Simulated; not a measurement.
# Single-point calculation, with input and output: Na

Na (Fm-3m, 1 atom in the cell), computed with DFT PBE, scalar-relativistic, plane waves, PAW, no spin polarisation.

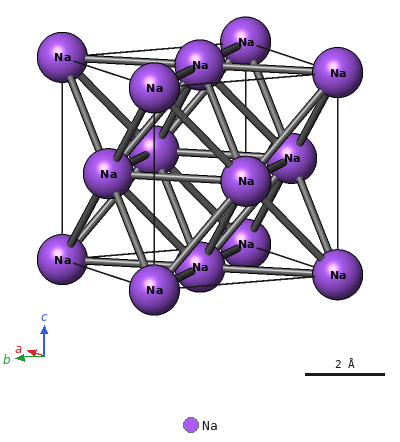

*The structure (ball-and-stick view of the cell 4 times as large as that of the calculation, set on its symmetry axes, seen at an oblique angle).*

Near neighbours in the crystal (not all of them lie inside the picture): Na has 12 Na at 3.69 Å.

Input file:
```yaml
crystal:
  lattice:
    - [0.0, 2.6113901857, 2.6113901857]
    - [2.6113901857, 0.0, 2.6113901857]
    - [2.6113901857, 2.6113901857, 0.0]
  atoms:
    - { symbol: Na, position: [0.0, 0.0, 0.0] }
basis:
  ecutwfc: 420
  ecutrho_ratio: 4
kpoints:
  mp_grid: { grid: [16, 16, 16] }
hamiltonian:
  xc: pbe
scf:
  occupations: { method: gaussian, width: 0.05 }
output:
  forces: true
  stress: true
  eigenvalues: true
```

Hardware: 1 thread of Arm Neoverse V1, 24 GiB of memory available, shared host.

Command:
```bash
dft run input.yaml --threads 1 --pin off --max-ram 2560MiB --backend cpu --events-out ev --progress --plain --runs-dir out
```

Log:
```
Engine: dft, aarch64-unknown-linux-gnu
Pseudopotentials: kind: paw
Pseudopotential: Na, paw, valence charge 9, recommended cutoff 420 eV (normal), Na.paw
Functional definition: PBE
  parameter kappa = 0.804
  parameter beta = 0.06672455060314922
  exchange = pbe_x(kappa = kappa, mu = beta*pi^2/3)
  correlation = pbe_c(beta = beta)
Crystal: 1 atoms, lattice volume = 35.616 Å³
Basis set: ecut = 420 eV, 725 PW (Γ), exchange–correlation on 50×50×50 points (8 copies of the dense FFT grid, shifted against one another)
Bands: 9, of which v1, the nominal top of the filled ones, is band 5 counted from 1 (4 counted from 0)
Symmetry: 48 space group operations
Space group: Fm-3m (ITA 225), of the structure as read, at distance tolerance 3.3e-5 Å
k-points: 145 of 4096
Non-local potential: Na, projectors of the file, l = 0: 3, l = 1: 2, l = 2: 1
PAW form: soft (Blöchl's): semilocal exchange-correlation on the pseudo side does not see the compensation charge
PAW one-centre angular grid: Na, 110 points (default); XC on 64 Gauss nodes
Initial density: superposition of atomic densities (neutral atoms: chi_scale 0, normalization atom), corrected by the library's trained network
Initial wavefunctions: pseudopotential atomic-orbital guess
Functional: x = pbe(κ = 0.804, μ = 0.2195149727645171), c = pbe(β = 0.06672455060314922)
SCF iter   1: F=—  HF=-1486.416594 eV  |F-HF|=—  |Δ(HF+E_count)|=         —  Δρ=4.52e-4  dr2=3.32e-5  ethr=1.77e-3  ⟨swp⟩=5.3  Hψ=8543  notcnv=0
preconditioner: auto → none  [insulator: Δε(μ)=0.106 eV  Ē_g=7.969 eV  σ=0.050 eV  W_gap=0.60  n_scr=8 (ndim 8)  ℏωp=6.2 eV  f_vac=0.000  D(μ)=0.55/eV (n_scr^D=0)  ε∞_Penn≈1.6]
SCF iter   2: F=—  HF=-1486.416483 eV  |F-HF|=—  |Δ(HF+E_count)|=   1.12e-4  Δρ=1.42e-4  dr2=3.44e-6  ethr=3.69e-7  ⟨swp⟩=2.3  Hψ=3229  notcnv=0
SCF iter   3: F=—  HF=-1486.416498 eV  |F-HF|=—  |Δ(HF+E_count)|=   1.55e-5  Δρ=4.57e-5  dr2=4.50e-7  ethr=3.83e-8  ⟨swp⟩=2.0  Hψ=1758  notcnv=0
iter 4 did not close the SCF: its close was put off for the readings that it lacked (scf_convergence_deferred on its scf_iter line)
SCF iter   4: F=-1486.416502 eV  HF=-1486.416502 eV  |F-HF|=5.95e-8  |Δ(HF+E_count)|=   3.96e-6  Δρ=1.70e-5  dr2=3.97e-8  ethr=5.00e-9  ⟨swp⟩=2.0  Hψ=1904  notcnv=0
iter 5 did not close the SCF: its close was put off for the readings that it lacked (scf_convergence_deferred on its scf_iter line)
SCF iter   5: F=-1486.416502 eV  HF=-1486.416502 eV  |F-HF|=2.88e-9  |Δ(HF+E_count)|=   3.16e-8  Δρ=3.90e-6  dr2=2.01e-9  ethr=4.41e-10  ⟨swp⟩=2.0  Hψ=1824  notcnv=0
SCF iter   6: F=-1486.416502 eV  HF=-1486.416502 eV  |F-HF|=1.82e-12  |Δ(HF+E_count)|=   1.62e-9  Δρ=1.31e-7  dr2=2.70e-12  ethr=2.23e-11  ⟨swp⟩=2.8  Hψ=4521  notcnv=0
SCF 1 converged in 6 iterations: F = -1486.416502 eV  dr2 = 2.70e-12
  greatest PAW one-centre occupation: 0.999 electrons in one spin orbital (limit 2), on the Na atom at site 0 (counted from 0), in its partial waves of l = 0
SCF converged after 6 iterations
Free energy (F): -1486.416502 eV
Harris-Foulkes:  -1486.416502 eV  (|F-HF|=1.82e-12)
Internal energy: -1486.415812 eV  (E = F + TS)
E sigma→0 (E₀):  -1486.416157 eV
Entropy (-TS):   -0.000690 eV (-0.690 meV/atom)
Fermi energy:    1.903962 eV
--- Per-component energies (eV) ---
  E_band       = -239.318713
  E_kinetic    = 120.258663
  E_local      = -1431.114746  (includes V_loc(G=0)·N_el)
  E_nonlocal   = 115.137954
  E_hartree    = 522.832068
  E_xc         = -38.414191
  E_vxc        = -49.359206  (∫ρ·V_xc dr)
  E_paw        = -263.161066  (= ΣΔE_a)
  E_vpaw       = -39.905457  (= ΣTr[D̂ρ^β])
  E_aug_tail   = -0.000029  (compensation charges beyond the density's cutoff)
  E_ewald      = -511.954465
  E_smearing   = -0.000690  (= −TS)
  E_closure    = -0.000000  (closes the sum)
  Σ components = -1486.416502   (vs F -1486.416502, Δ=0.00e0)
--- Forces (eV/Å), atoms counted from 1 ---
  atom   1  Na     0.00000000     0.00000000     0.00000000
  max |Σ_I F_I| component: 2.21e-32 eV/Å
--- Stress (GPa, compression-positive) ---
        0.319846      -0.000000      -0.000000
       -0.000000       0.319846       0.000000
        0.000000       0.000000       0.319846
  P = ⅓ Tr σ = 0.3198 GPa (3.198 kbar)
--- Band table (eV; the first three rows and the last of 145) ---
  k-point 0: bands = ["-51.0500", "-22.9527", "-22.9527", "-22.9527", "-1.4456", "13.2520", "13.2520", "13.2520", "14.3814"]
  k-point 1: bands = ["-51.0499", "-22.9542", "-22.9529", "-22.9529", "-1.3788", "12.1355", "13.1154", "13.1154", "14.5262"]
  k-point 2: bands = ["-51.0496", "-22.9586", "-22.9535", "-22.9535", "-1.1789", "10.5726", "12.8451", "12.8451", "14.2264"]
  k-point 144: bands = ["-51.0470", "-22.9791", "-22.9791", "-22.9678", "4.9622", "4.9622", "5.0514", "6.7391", "15.2229"]
```

Summary:

- outcome: converged
- space group (tolerance 0.01 Å): Fm-3m (225)
- electrons treated: 9
- free energy: −1486.4165 eV
- Fermi energy: 1.904 eV
- gap on the k-point mesh: none (metallic)
- pressure: 0.32 GPa
- largest force (length of the vector): under 0.001 eV/Å
- wall time: 2.5 s
- peak memory: 0.29 GiB
